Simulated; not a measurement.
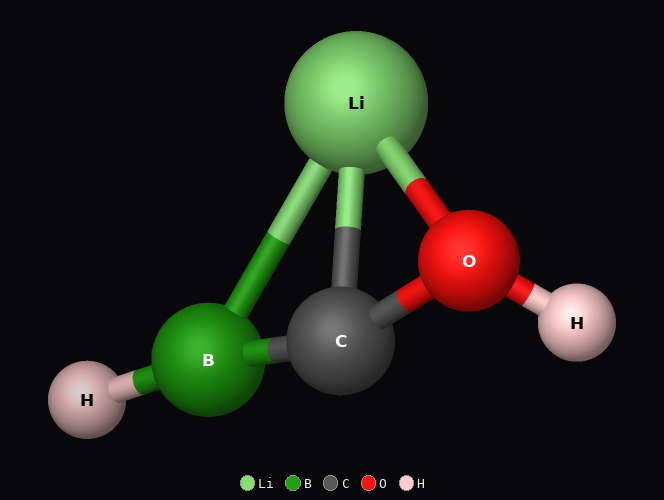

Rendered structure (ball-and-stick style). Every bond is drawn as one stick, whatever its order.

> Which formula does it have?

CH2BLiO, 6 atoms: 1 carbon, 2 hydrogen, 1 boron, 1 lithium and 1 oxygen.

> How many bonds of each kind are drawn?

1 B–Li, 1 C–B, 1 Li–O, 1 B–H, 1 C–O, 1 C–Li, 1 O–H. Sticks follow a distance rule.

More results for the same structure follow; atom numbers are the same in all pictures, views and colours differ. The computed structure is the end point of a PBE0-D4/def2-TZVP optimisation. No frequency run is at hand to confirm it as a minimum.

Electronic properties

No frequency run is at hand to confirm it as a minimum. Method: RKS PBE0-D4/def2-TZVPP.

> Give the HOMO energy (Kohn–Sham orbital) at this level.

−5.06 eV.

> Estimate the HOMO–LUMO gap.

3.88 eV.

Dipole moment

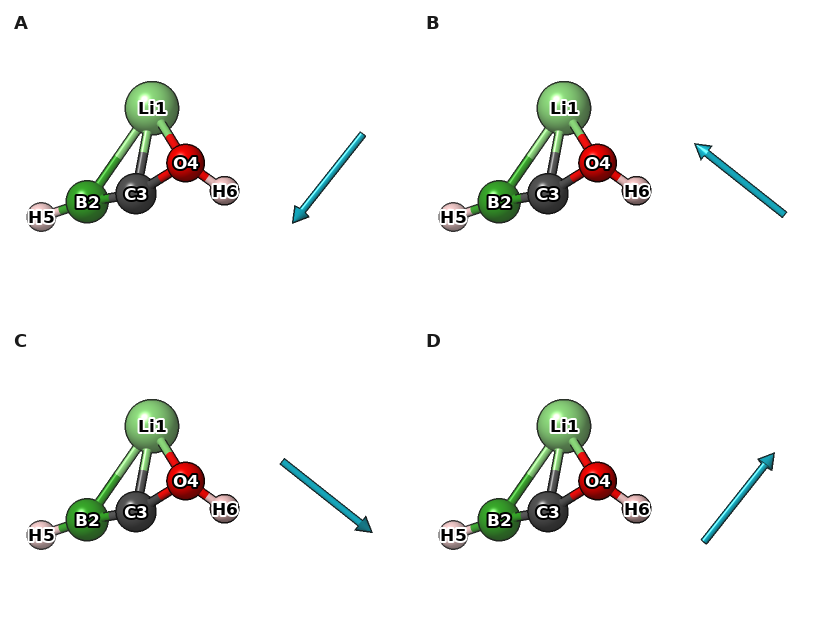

The same molecule four times, each with an arrow. No frequency run is at hand to confirm it as a minimum. Properties computed with RKS PBE0-D4/def2-TZVP.

> Which arrow points along the dipole moment, from the negative to the positive end?

D. The dipole moment is 6.17 D; it points from the side of H5 to the side of Li1 (the outermost atoms at the two ends).

Charges

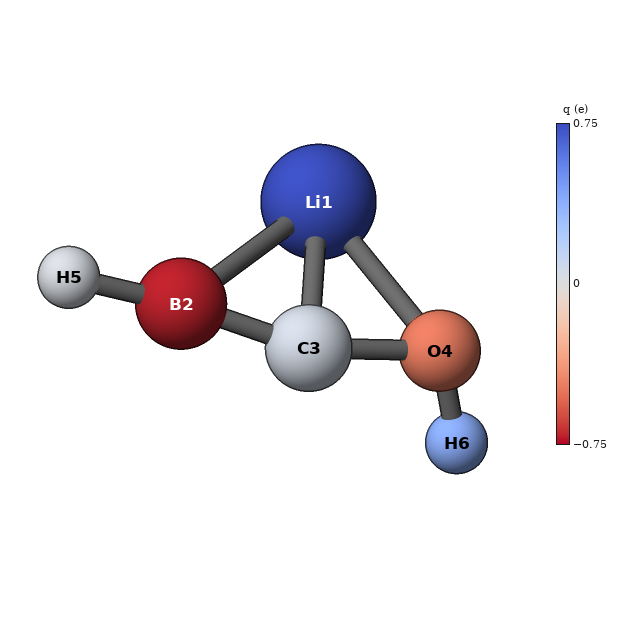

Atoms are coloured by their Mulliken charges. No frequency run is at hand to confirm it as a minimum. Properties computed with RKS PBE0-D4/def2-TZVP.

> Which atom carries the highest charge (most positive or least negative)?

Li1 (0.73 e).

> And the lowest?

B2 (−0.70 e).

List the Mulliken charges.

```tsv
atom	value (e)
Li1	0.73
B2	−0.70
C3	0.05
O4	−0.47
H5	0.03
H6	0.36
```

Mulliken values depend strongly on the basis set and can even reverse the polarity of a bond.

Wall times with 6 atoms in the input: PBE0-D4/def2-TZVPP, 2.5 s; PBE0-D4/def2-TZVP, 31 s. They ran on 2 threads of Arm Neoverse N1. Launch command: `dft run in.yaml --threads 2 --pin off --events-out ev --progress --plain --max-ram 4352MiB`. Each time covers all that its run computed. The hosts were shared with other jobs. The program was a development build.
